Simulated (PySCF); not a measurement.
C4H11GeNO (SMILES CC(C)[N]([GeH3])C=O)

Input file:

```
{"job": {"kind": "uv", "xc": "wB97X-D", "basis": "def2-SVPD", "nstates": 8, "ntriplets": 3}, "charge": 0, "multiplicity": 1}
C     -1.601367    -0.648470    -0.844732
C     -0.634116    -0.386499     0.308619
C     -1.247234     0.539608     1.357798
N      0.632445     0.129950    -0.173217
Ge     2.337336    -0.636715    -0.027899
C      0.770868     1.282196    -0.819053
O      1.878585     1.636599    -1.187080
H     -1.904368     0.283047    -1.316920
H     -1.125946    -1.278197    -1.594031
H     -2.490383    -1.154086    -0.476051
H     -0.394988    -1.345149     0.787302
H     -1.547504     1.485469     0.913163
H     -2.123586     0.071679     1.799252
H     -0.523878     0.740695     2.145441
H      3.212823     0.244447     0.791592
H      2.867597    -0.936262    -1.385696
H      2.012776    -1.909070     0.713606
H     -0.127818     1.887074    -1.003752
```

Run with:

```sh
OMP_NUM_THREADS=1 python probes_run.py task.json out
```

Geometry: GFN2-xTB.

Level of theory: wB97X-D/def2-SVPD, SCF density, gas phase (PySCF 2.14.0).

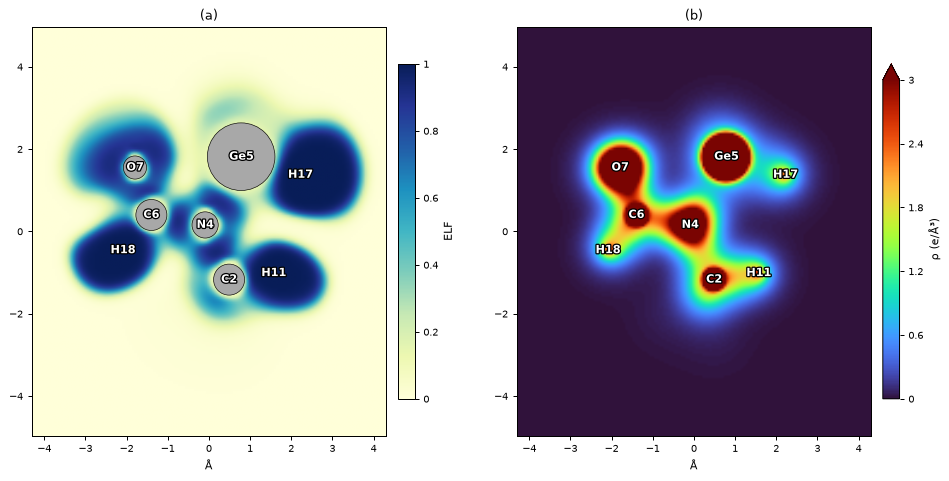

Figure 1. (a) electron localisation function; (b) total electron density on the plane of atoms N4, Ge5 and H17. Grey discs cover the atomic cores in the ELF map.

**Describe what can be read from this map.**

The plane passes through C, N, Ge, O and H nuclei.
C–O (1.22 Å): ρ at the midpoint is about 3.2 e/Å³; the ELF peaks at about 0.85 between the atoms (a short, multiple covalent bond).
C–N (1.33 Å): ρ at the midpoint is about 2.5 e/Å³; the ELF peaks at about 0.90 between the atoms: localised, covalent bonding.
Ge–N (1.87 Å): ρ is about 0.9 e/Å³ halfway; the ELF peaks at about 0.90 in the valence shell of N, 0.7 Å from its nucleus, and is about 0.50 at the midpoint.
C–H (1.10 Å): ρ at the midpoint is about 2 e/Å³; the ELF climbs to about 1 towards the hydrogen, as it does in any bond to H (a covalent bond by its length).
C–N (1.45 Å): ρ is about 1.9 e/Å³ halfway; the ELF peaks at about 0.95 between the atoms (localised, covalent bonding).
The ELF also peaks beside O7, away from the bonds: lone-pair regions.

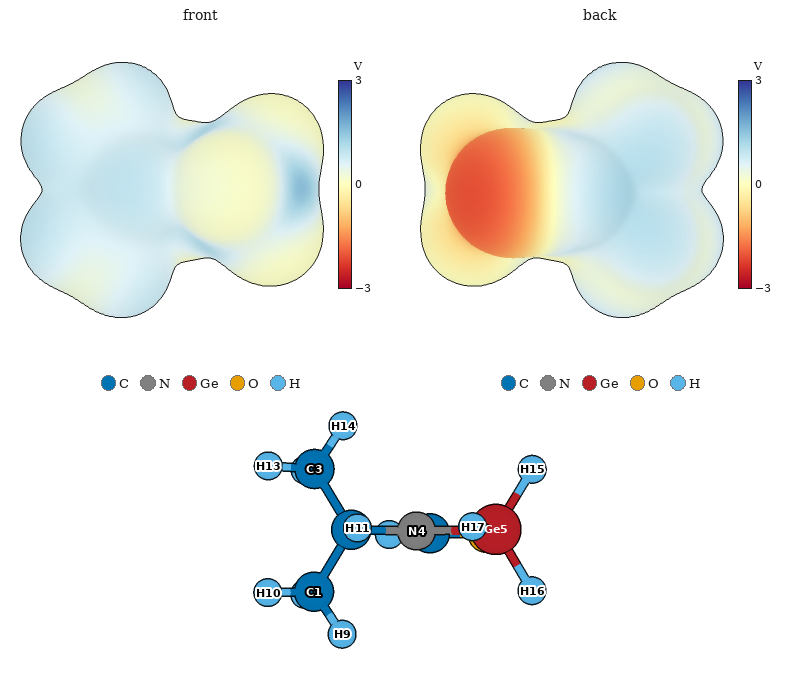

Figure 2. The molecular electrostatic potential painted on the density surface at 0.002 e/bohr³, seen from the front and from behind; the colour scale runs from red (negative) to blue (positive). The bare structure is drawn below in the same view.

**Where is the surface potential most negative and most positive?**

The most negative region (about −2.1 V) lies over O7, the most positive (about +1.3 V) over Ge5. O7 is a likely acceptor of a hydrogen bond.

**How polar is the molecule by this calculation?**

Its dipole moment is 3.66 D.

Time and hardware: the TDDFT wB97X-D/def2-SVPD run behind this (18 atoms in its input) took 62 s on one thread of Intel Xeon 6975P-C, with a peak memory of 1.1 GiB. The host was shared with other jobs, which can slow a run.
